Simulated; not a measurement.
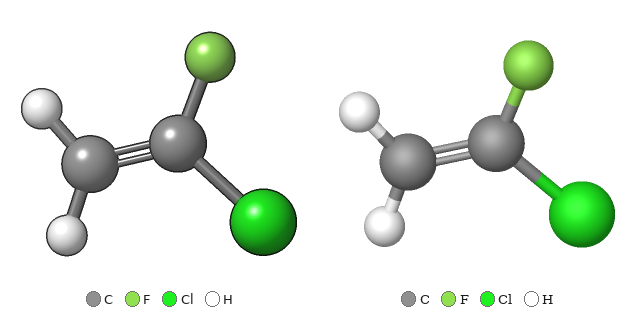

Two views of one molecule.

The geometry was computed by an optimisation with PBE0-D4/def2-TZVP. No frequency run is at hand to confirm it as a minimum.

Identify the structure.

Formula C₂H₂ClF. Its SMILES string is `C=C(F)Cl`. It has no ring. Among its groups: alkene, C–F bond, C–Cl bond. The point group is Cs. All atoms lie on one plane. Coordination: 2 C trigonal planar.

Run time: the PBE0-D4/def2-TZVP relaxation behind this (6 atoms in its input) needed 26 s (wall time) on 2 threads (processor not recorded). The program was a development build.
